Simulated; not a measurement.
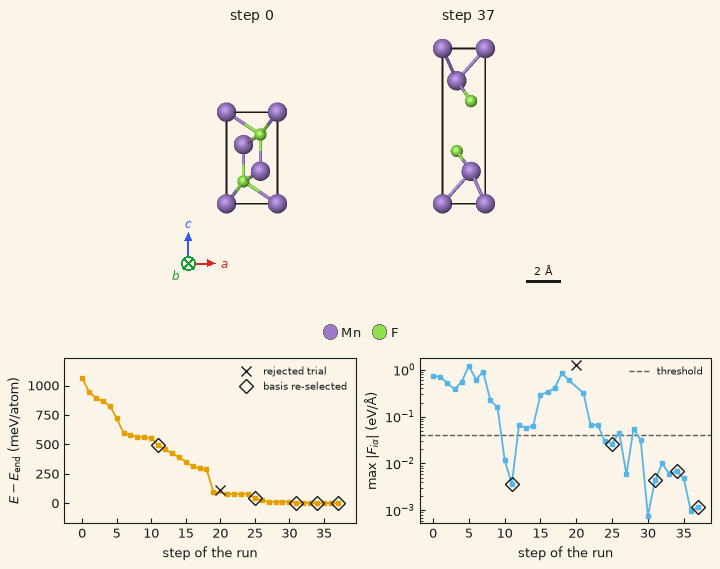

First and last geometry of a relaxation of crystalline Mn₃F₂ (built on the A-type sesquioxide_164 type) (coarse preliminary run), with the history of the run. A ball-and-stick model of the cell of the calculation, seen along the b axis.

Case: anti-A-type sesquioxide type (P-3m1, No. 164).

The calculation used DFT PBE, scalar-relativistic, plane waves, PAW. Set-up: plane-wave cutoff 420 eV; k-point mesh 6 × 6 × 4; occupations gaussian; smearing width 0.1 eV; collinear spin; cell and atoms relaxed; force threshold 0.04 eV/Å; at most 70 steps.

### Read the history and describe the run.

It converged. The largest moves relative to the cell, 1.37 Å, are those of Mn atoms. By element the largest moves are Mn 1.37 Å, F 0.87 Å. The volume changes by +20.0 %, with a = b 3.524 → 2.965 Å (−15.9 %), c 5.483 → 9.294 Å (+69.5 %). Among the contacts that change: Mn–Mn 2.582 → 5.694 Å, F–Mn 2.193 → 4.211 Å, F–Mn 2.438 → 3.586 Å, Mn–Mn 2.816 → 2.581 Å. Near contacts open: F–Mn (2.19 → 4.21 Å). Bond angles that change, for instance: F–Mn–F 112.3° → 89.7°, Mn–F–Mn 112.3° → 89.7°. The space group stays P-3m1 (No. 164). After 31 accepted moves (37 points after the start) the energy has fallen by 1065 meV per atom. Largest force component: 0.73 eV/Å at the start, 0.0012 eV/Å at the end. The pressure goes from 22.16 to 0.05 GPa. The line search rejected the trial step at point 20 of the run, counted from 0. The SCF was repeated 5 times at an unchanged geometry on a basis and grid sized afresh for the cell, which shifted the energy by 62.3 meV per atom at most. The program noted that the starting moments weren't kept. The run may lie on a higher electronic state than the lowest, so the end point isn't shown to be the ground-state structure.

Cost: the PBE cell relaxation behind this (5 atoms in its input) took 12 min of wall time on one thread of Arm Neoverse V1, with a peak memory of 0.63 GiB. Launch command: `dft run input.yaml --threads 1 --pin off --max-ram 2560MiB --backend cpu --events-out ev --progress --plain --runs-dir out`. The host was shared, so the time is rough. The program was a development build.
